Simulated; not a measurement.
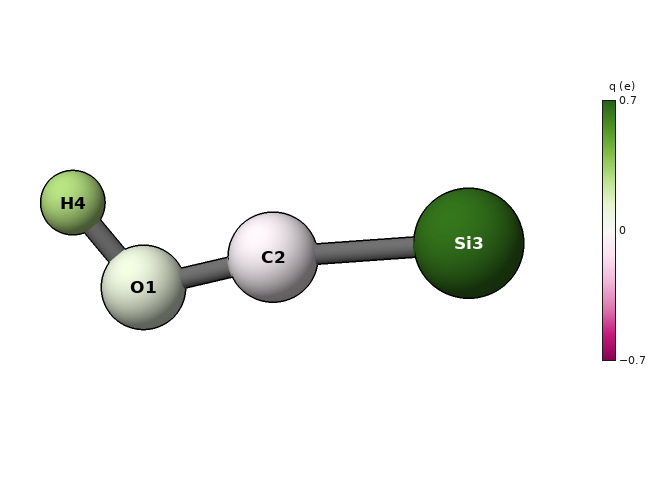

Atoms are coloured by their Mulliken charges. State: charge +1, singlet. Computed geometry: PBE-D4/def2-SVP optimisation. No frequency run is at hand to confirm it as a minimum. Level of theory: RKS PBE-D4/def2-SVP.

> Which atom carries the highest charge (most positive or least negative)?

Si3 (0.65 e).

> And the lowest?

C2 (−0.04 e).

Give the Mulliken charges atom by atom.

```csv
atom,value (e)
O1,0.09
C2,−0.04
Si3,0.65
H4,0.29
```

Mulliken values depend strongly on the basis set and can even reverse the polarity of a bond.

Run time: the run behind this (4 atoms in its input) took 7.5 s of wall time on 2 threads of Arm Neoverse V2. The host was shared, so the time is rough. The program was a development build.
